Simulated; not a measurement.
# Electrostatic potential of Pt(320)

A slab of Pt(320) between vacuum on both sides (LDA, 10 × 10 k-points in the plane). The curve is the electrostatic potential energy of an electron, averaged over planes parallel to the surface; zero is the Fermi level.

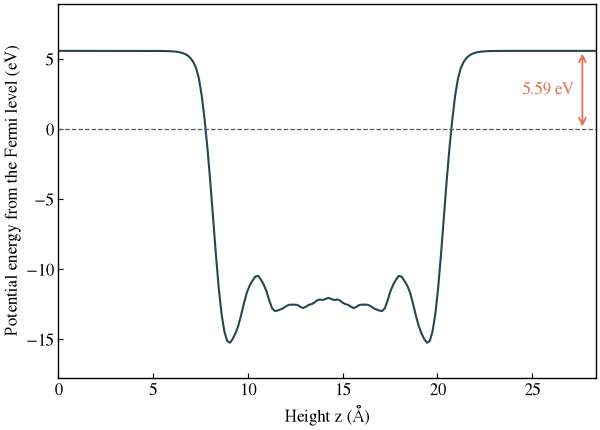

Away from the slab the potential is flat, and its height above the Fermi level is the work function: 5.59 eV on both faces. Near the atoms the curve depends on how their cores are smoothed; only its flat parts count here.

Unless a measurement is named, the values are calculated.

Run time: 36 min on 4 threads of Arm Neoverse V1, shared host (relaxation of atoms, LDA, Pt, 24 atoms, k-mesh 10×10×1, cutoff 420 eV).
